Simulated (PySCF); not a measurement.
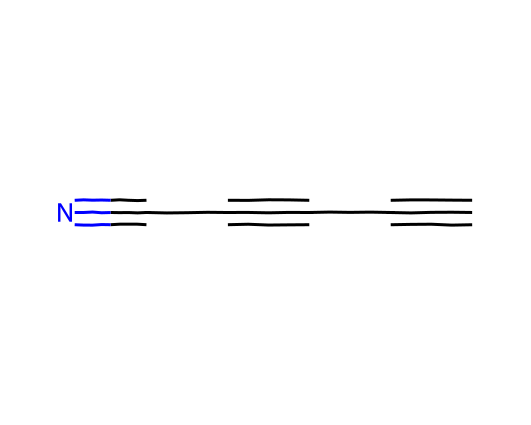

Skeletal drawing of a molecule.

**Write the SMILES.**

C#CC#CC#N

**What is the molecular formula?**

C5HN.

**An optimisation with PBE0-D3(BJ)/def2-SVP gave a structure of which point group?**

C∞v.

More results for the same structure follow; atom numbers are the same in all pictures, views and colours differ. The geometry was computed by an optimisation with PBE0-D3(BJ)/def2-SVP. No frequency run is at hand to confirm it as a minimum.

### Geometry

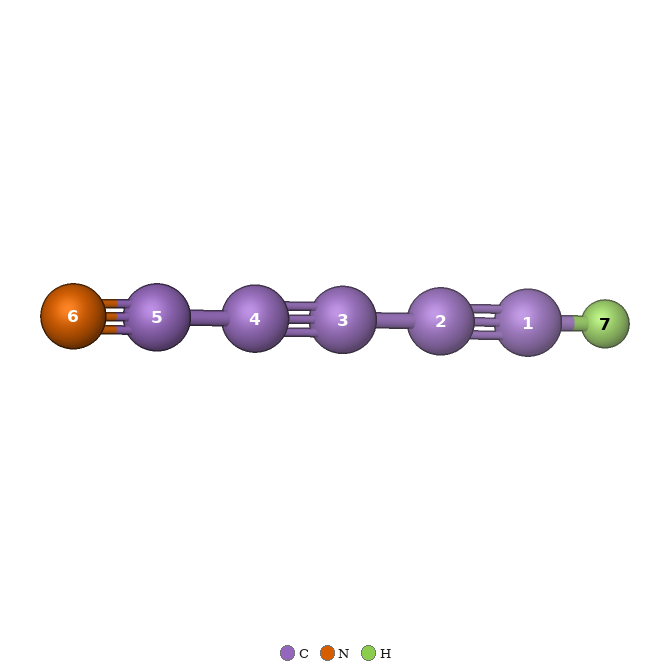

No frequency run is at hand to confirm it as a minimum.

**Describe the coordination of atom 1.**

C1 has 2 neighbours (C2 at 1.22, H7 at 1.08 Å); the arrangement is linear.

**What is the geometry at C3?**

C3 has 2 neighbours (C2 at 1.36, C4 at 1.22 Å); the arrangement is linear.

**How are the neighbours of atom 5 arranged?**

C5 has 2 neighbours (C4 at 1.37, N6 at 1.16 Å); the arrangement is linear.

**What is the geometry at C2?**

C2 has 2 neighbours (C1 at 1.22, C3 at 1.36 Å); the arrangement is linear.

### Dipole moment

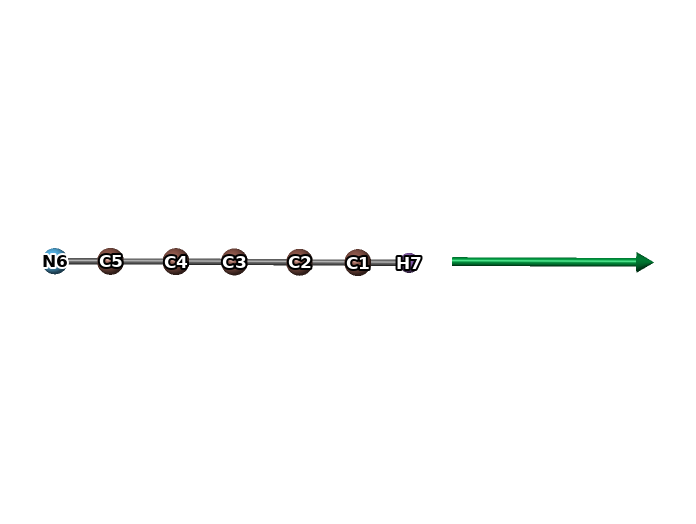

The arrow beside the molecule shows the direction of the dipole moment, from the negative to the positive end (its length means nothing). No frequency run is at hand to confirm it as a minimum. Method: B3LYP/cc-pVTZ, gas phase (PySCF 2.14.0).

**Estimate the dipole moment.**

4.63 D; it points from the side of N6 to the side of H7 (the outermost atoms at the two ends).

### Spin–spin coupling

No frequency run is at hand to confirm it as a minimum. Level of theory: B3LYP/6-31G* indirect spin-spin coupling, non-relativistic, gas phase (PySCF 2.14.0). Isotopes: 13C, 1H, 15N.

Give the spin–spin coupling constants of these pairs, with the number of bonds between them: C1/C2, C1/H7, C2/C3, C4/C5, C1/C3, C2/C4, C2/H7, C3/C5, C4/N6, C2/C5, C3/H7, C3/N6.

```tsv
pair	bonds apart	J (Hz)
C1, C2	1	209.2
C1, H7	1	247.2
C2, C3	1	172.5
C4, C5	1	166.3
C1, C3	2	3.9
C2, C4	2	5.5
C2, H7	2	39.3
C3, C5	2	8.6
C4, N6	2	7.9
C2, C5	3	9.6
C3, H7	3	9.9
C3, N6	3	−11.7
```

### Quadrupole coupling

No frequency run is at hand to confirm it as a minimum. Electric field gradients from the ground-state density, B3LYP/6-31G* (PySCF 2.14.0), non-relativistic apart from any core potentials.

Give the largest field-gradient component, the quadrupole coupling constant and the asymmetry for 14N at N6 (Q = 20.44 mb).

| atom | V_zz (a.u.) | e²qQ/h (MHz) | η |
| --- | --- | --- | --- |
| N6 | −0.763 | −3.67 | 0.00 |

Wall times with 7 atoms in the input: B3LYP/6-31G* indirect spin-spin coupling, 7.4 s; PBE0-D3(BJ)/def2-SVP geometry optimisation, 14 s; B3LYP/cc-pVTZ indirect spin-spin coupling, 22 s. They ran on one thread (processor not recorded). The times give a sense of scale, and aren't a controlled comparison.
